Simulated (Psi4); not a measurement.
**One shape, several levels: doublet HO2**

Wanted: a comparison of 3 runs (UHF/def2-TZVPPD, UMP2/def2-TZVPPD, UCCSD/def2-TZVPPD) of doublet HO2. 

The results are computed with Psi4 1.11.

## Step 1: The molecule

The species is HO2 (3 atoms), meant as a doublet with charge 0. SMILES of the parent species: `[O-]O`. The shape is that of a PBE0-D4/def2-TZVPD optimisation. That shape belongs to the parent species and isn't relaxed for this state.

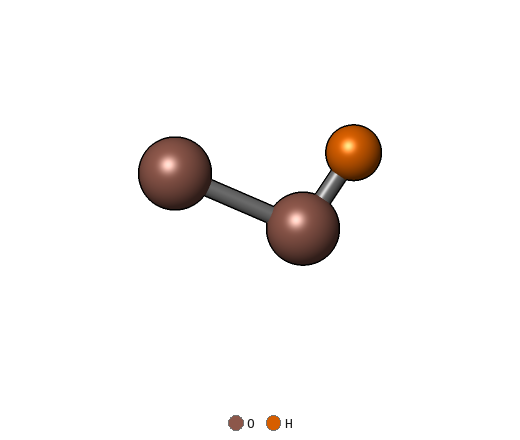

Viewed from a chosen angle; oxygen brown, hydrogen orange.

## Step 2: Energy and forces at UHF/def2-TZVPPD (run 1)

Contents of ho2.dat:

```
memory 1600 MB

molecule molecule1 {
  0 2
  O
  O 1 1.479374
  H 2 0.960735 1 100.13206
  units angstrom
  symmetry c1
  no_reorient
  no_com
}

set basis def2-TZVPPD
set reference uhf
set puream true
set e_convergence 1e-09
set d_convergence 1e-08
set scf_type pk
set maxiter 100

gradient("scf")
```

On the command line:

```console
$ psi4 -i ho2.dat -o ho2.out -n 1
```

ho2.out:

```text
[...]
  Running in c1 symmetry.
[...]
  Nuclear repulsion =   29.527073894341395
[...]
  Multiplicity = 2
[...]
  Nalpha       = 9
  Nbeta        = 8
[...]
    Number of basis functions: 97
[...]
   @UHF iter   1:  -150.15815195974864   -1.03833e+00   2.93175e-03 DIIS/ADIIS
[...]
   @UHF iter  21:  -150.22910087164379   -1.03739e-11   5.81868e-09 DIIS
[...]
   @S^2 Observed:                8.559095647E-01
[...]
    Orbital Energies [Eh]
    ---------------------
    Alpha Occupied:
       1A    -20.708811     2A    -20.659204     3A     -1.499784
       4A     -1.239749     5A     -0.741848     6A     -0.733935
       7A     -0.636901     8A     -0.555405     9A     -0.541474
    Alpha Virtual:
      10A      0.068820    11A      0.085457    12A      0.125423
      13A      0.127228    14A      0.160270    15A      0.164347
      16A      0.166897    17A      0.199864    18A      0.256288
      19A      0.268086    20A      0.331058    21A      0.343626
      22A      0.356118    23A      0.488594    24A      0.508759
      25A      0.525397    26A      0.543349    27A      0.564619
[...]
  @UHF Final Energy:  -150.22910087164379
   => Energetics <=
    Nuclear Repulsion Energy =             29.5270738943413953
    One-Electron Energy =                -265.8752870229112659
    Two-Electron Energy =                  86.1191122569260870
    Total Energy =                       -150.2291008716437943
  UHF NO Occupations:
  HONO-2 :    7  A 1.9984488
  HONO-1 :    8  A 1.9493387
[...]
 Multipole Moments:
 ------------------------------------------------------------------------------------
     Multipole            Electronic (a.u.)      Nuclear  (a.u.)        Total (a.u.)
 ------------------------------------------------------------------------------------
 L = 1.  Multiply by 2.5417464519 to convert [e a0] to [Debye]
 Dipole X            :         -0.1793446            0.8592570            0.6799125
 Dipole Y            :          0.5803029           -0.8255909           -0.2452880
 Dipole Z            :         -0.0000000            0.0000000           -0.0000000
 Magnitude           :                                                    0.7228051
[...]
  -Total Gradient:
     Atom            X                  Y                   Z
    ------   -----------------  -----------------  -----------------
       1        0.000977873550     0.065161230500    -0.000000000000
       2       -0.018079127724    -0.063634763331     0.000000000000
       3        0.017101254175    -0.001526467169    -0.000000000000
[...]
```

Wall time 14 s (1 thread of AMD EPYC 7R43 (Zen 3), shared host); peak memory 0.36 GiB.

## Step 3: A single-point energy at UMP2/def2-TZVPPD (run 2)

Contents of ho2.in:

```
memory 1600 mb

molecule molecule1 {
  0 2
  O     -0.357760     1.025590    -0.080830
  O     -0.242260    -0.445880    -0.180750
  H      0.600030    -0.579720     0.261570
  symmetry c1
  no_reorient
  no_com
}

set globals {
  reference uhf
  puream true
  e_convergence 1e-09
  d_convergence 1e-08
  scf_type pk
  num_frozen_docc 2
  mp2_type conv
  maxiter 100
}

E = energy('mp2/def2-TZVPPD')
```

On the command line:

```console
$ psi4 -n 1 ho2.in ho2.out
```

ho2.out:

```text
[...]
  Running in c1 symmetry.
[...]
  Nuclear repulsion =   29.527067200135448
[...]
  Multiplicity = 2
[...]
  Nalpha       = 9
  Nbeta        = 8
[...]
    Number of basis functions: 97
[...]
   @UHF iter   1:  -150.15815185523485   -1.03833e+00   2.93175e-03 ADIIS/DIIS
[...]
   @UHF iter  21:  -150.22910082497876   -1.03739e-11   5.81900e-09 DIIS
[...]
   @S^2 Observed:                8.559102751E-01
[...]
    Orbital Energies [Eh]
    ---------------------
    Alpha Occupied:
       1A    -20.708811     2A    -20.659204     3A     -1.499784
       4A     -1.239749     5A     -0.741848     6A     -0.733935
       7A     -0.636901     8A     -0.555405     9A     -0.541474
    Alpha Virtual:
      10A      0.068820    11A      0.085457    12A      0.125423
      13A      0.127228    14A      0.160270    15A      0.164347
      16A      0.166897    17A      0.199864    18A      0.256288
      19A      0.268086    20A      0.331058    21A      0.343626
      22A      0.356118    23A      0.488594    24A      0.508759
      25A      0.525397    26A      0.543349    27A      0.564619
[...]
  @UHF Final Energy:  -150.22910082497876
   => Energetics <=
    Nuclear Repulsion Energy =             29.5270672001354484
    One-Electron Energy =                -265.8752745460268443
    Two-Electron Energy =                  86.1191065209126521
    Total Energy =                       -150.2291008249787581
  UHF NO Occupations:
  HONO-2 :    7  A 1.9984488
  HONO-1 :    8  A 1.9493383
[...]
 Multipole Moments:
 ------------------------------------------------------------------------------------
     Multipole            Electronic (a.u.)      Nuclear  (a.u.)        Total (a.u.)
 ------------------------------------------------------------------------------------
 L = 1.  Multiply by 2.5417464519 to convert [e a0] to [Debye]
 Dipole X            :          8.5522918           -7.9370954            0.6151964
 Dipole Y            :         -7.8877754            7.6684330           -0.2193423
 Dipole Z            :          3.7698492           -3.4602208            0.3096284
 Magnitude           :                                                    0.7228053
[...]
	SCS-MP2 Total Energy (a.u.)        :  -150.65673344299267
	SOS-MP2 Total Energy (a.u.)        :  -150.62031276189632
	SCSN-MP2 Total Energy (a.u.)       :  -150.42140202116752
[...]
	SOS-PI-MP2 Total Energy (a.u.)     :  -150.68551475138258
[...]
	MP2 Total Energy (a.u.)            :  -150.66437281569912
[...]
```

Run time: 11 s. Hardware: 1 thread of AMD EPYC 7R43 (Zen 3), shared host; peak memory 0.54 GiB.

## Step 4: A single-point energy at UCCSD/def2-TZVPPD (run 3)

Contents of ho2.json:

```json
{
  "schema_name": "qcschema_input",
  "schema_version": 1,
  "molecule": {
    "schema_name": "qcschema_molecule",
    "schema_version": 2,
    "symbols": ["O", "O", "H"],
    "geometry": [-0.67606842, 1.93808422, -0.15274656, -0.45780505, -0.84259108, -0.341568, 1.13389237, -1.09551203, 0.49429566],
    "molecular_charge": 0,
    "molecular_multiplicity": 2,
    "fix_symmetry": "c1"
  },
  "driver": "energy",
  "model": {
    "method": "ccsd",
    "basis": "def2-TZVPPD"
  },
  "keywords": {
    "reference": "uhf",
    "puream": true,
    "e_convergence": 1e-09,
    "d_convergence": 1e-08,
    "scf_type": "pk",
    "num_frozen_docc": 2,
    "maxiter": 100
  }
}
```

On the command line:

```console
$ psi4 --qcschema ho2.json -n 1 --memory 1600MB
```

stdout:

```text
[...]
  Running in c1 symmetry.
[...]
  Nuclear repulsion =   29.527067201919134
[...]
  Multiplicity = 2
[...]
  Nalpha       = 9
  Nbeta        = 8
[...]
    Number of basis functions: 97
[...]
   @UHF iter   1:  -150.15815185524482   -1.03833e+00   2.93175e-03 ADIIS/DIIS
[...]
   @UHF iter  21:  -150.22910082502619   -1.04876e-11   5.81900e-09 DIIS
[...]
   @S^2 Observed:                8.559102734E-01
[...]
    Orbital Energies [Eh]
    ---------------------
    Alpha Occupied:
       1A    -20.708811     2A    -20.659204     3A     -1.499784
       4A     -1.239749     5A     -0.741848     6A     -0.733935
       7A     -0.636901     8A     -0.555405     9A     -0.541474
    Alpha Virtual:
      10A      0.068820    11A      0.085457    12A      0.125423
      13A      0.127228    14A      0.160270    15A      0.164347
      16A      0.166897    17A      0.199864    18A      0.256288
      19A      0.268086    20A      0.331058    21A      0.343626
      22A      0.356118    23A      0.488594    24A      0.508759
      25A      0.525397    26A      0.543349    27A      0.564619
[...]
  @UHF Final Energy:  -150.22910082502619
   => Energetics <=
    Nuclear Repulsion Energy =             29.5270672019191345
    One-Electron Energy =                -265.8752745510894897
    Two-Electron Energy =                  86.1191065241442004
    Total Energy =                       -150.2291008250261655
  UHF NO Occupations:
  HONO-2 :    7  A 1.9984488
  HONO-1 :    8  A 1.9493383
[...]
 Multipole Moments:
 ------------------------------------------------------------------------------------
     Multipole            Electronic (a.u.)      Nuclear  (a.u.)        Total (a.u.)
 ------------------------------------------------------------------------------------
 L = 1.  Multiply by 2.5417464519 to convert [e a0] to [Debye]
 Dipole X            :         -0.2003508            0.8887421            0.6883913
 Dipole Y            :          0.5733897           -0.7937641           -0.2203744
 Dipole Z            :          0.0000000           -0.0000000            0.0000000
 Magnitude           :                                                    0.7228053
[...]
      * MP2 total energy                      = -150.664372815974588
[...]
      * CCSD total energy                     = -150.692742639667415
[...]
```

The result, in JSON:

```text
{
 "driver": "energy",
 "model": {
  "method": "ccsd",
  "basis": "def2-TZVPPD"
 },
 "success": true,
 "return_result": -150.69274263966742,
 "properties": {
  "calcinfo_nbasis": 97,
  "calcinfo_nmo": 97,
  "calcinfo_nalpha": 9,
  "calcinfo_nbeta": 8,
  "calcinfo_natom": 3,
  "nuclear_repulsion_energy": 29.527067201919134,
  "return_energy": -150.69274263966742,
  "scf_one_electron_energy": -265.8752745510895,
  "scf_two_electron_energy": 86.1191065241442,
  "scf_dipole_moment": [0.6883912803147191, -0.22037442052519607, 6.729737073835984e-16],
  "scf_total_energy": -150.2291008250262,
  "scf_iterations": 21,
  "mp2_same_spin_correlation_energy": -0.10926204334188433,
  "mp2_opposite_spin_correlation_energy": -0.3260099476048312,
  "mp2_singles_energy": -1.7064570873156673e-26,
  "mp2_doubles_energy": -0.43527199094671554,
  "mp2_correlation_energy": -0.43527199094671554,
  "mp2_total_energy": -150.6643728159746,
  "ccsd_same_spin_correlation_energy": -0.09836306338503345,
  "ccsd_opposite_spin_correlation_energy": -0.36527875125450976,
  "ccsd_singles_energy": 1.6374025026900313e-16,
  "ccsd_doubles_energy": -0.46364181463954324,
  "ccsd_correlation_energy": -0.463641814639543,
  "ccsd_total_energy": -150.69274263966742,
  "ccsd_iterations": 24
 }
}
```

It took 2.4 min on 1 thread of AMD EPYC 7R43 (Zen 3), shared host; peak memory 1.1 GiB.

## Step 5: Overview of the runs

| run | level | task | frozen core orbitals | energy (Eh) | HOMO energy (eV) | LUMO energy (eV) | ⟨S²⟩ | wall time |
| --- | --- | --- | --- | --- | --- | --- | --- | --- |
| 1 | UHF/def2-TZVPPD | gradient | 0 | -150.229101 | -13.93 | 1.87 | 0.856 | 14 s |
| 2 | UMP2/def2-TZVPPD | energy | 2 | -150.664373 | -13.93 | 1.87 | 0.856 | 11 s |
| 3 | UCCSD/def2-TZVPPD | energy | 2 | -150.692743 | -13.93 | 1.87 | 0.856 | 2.4 min |

## Step 6: Results

| quantity | value |
| --- | --- |
| run 3: total energy | -150.69274 Eh |
| run 3: HOMO energy (Hartree–Fock orbitals) (highest over α and β) | -13.93 eV |
| run 3: LUMO energy (Hartree–Fock orbitals) (lowest over α and β) | 1.87 eV |
| run 3: correlation energy (2 core orbitals frozen) | -463.6 mEh |
| run 3: ⟨S²⟩ of the reference determinant | 0.856 |
| run 3: T1 diagnostic | 0.072 |

In words: Below the UHF energy at the same shape and in the same basis (def2-TZVPPD): UMP2 -435.3 mEh; UCCSD -463.6 mEh. Spin contamination of the reference: run 1 ⟨S²⟩ = 0.86, run 2 ⟨S²⟩ = 0.86, run 3 ⟨S²⟩ = 0.86. All runs together took 2.8 min, the longest 2.4 min.
